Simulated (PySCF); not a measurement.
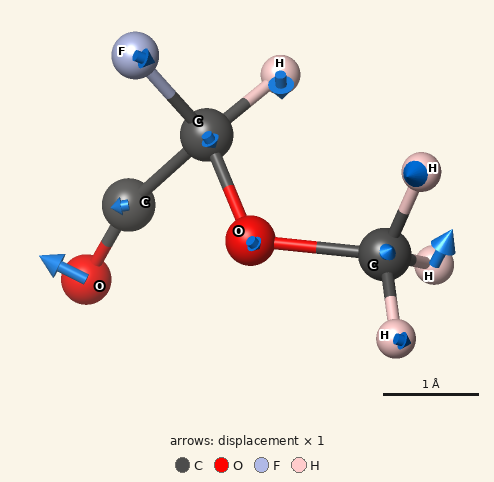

This is a relaxation of C3H4FO2 (charge +1). The starting structure is drawn; blue arrows show the displacements, at their true length. The two geometries are superimposed by the best rigid fit.

Style: ball-and-stick. Shown at a tilt.

The start comes from GFN2-xTB. Its atoms were then displaced at random by about 0.01 Å.

These are results of PySCF, PBE0-D3(BJ)/def2-SVP geometry optimisation, gas phase, not measurements. 

### What did the optimiser do to the structure, and how much energy did it gain?

An O atom moves most after the best rigid fit: 0.56 Å. Largest moves by element: O 0.56 Å, H 0.47 Å, F 0.24 Å, C 0.20 Å. Among the contacts that change: C–C 1.487 → 1.561 Å, C–O 1.359 → 1.322 Å, C–H 1.069 → 1.101 Å, C–H 1.136 → 1.112 Å. Among the angles between lasting bonds that change: C–C–O 163.9° → 176.7°, O–C–C 95.2° → 102.0°, F–C–C 111.6° → 105.1°. Among other motions, groups turn about C–O by about 20°. The energy falls by 0.246 eV in 11 geometry steps.

Timing: the PBE0-D3(BJ)/def2-SVP geometry optimisation behind this (10 atoms in its input) took 32 s of wall time on one thread of Arm Neoverse V2, with a peak memory of 0.42 GiB. The host was shared, so the time is rough.
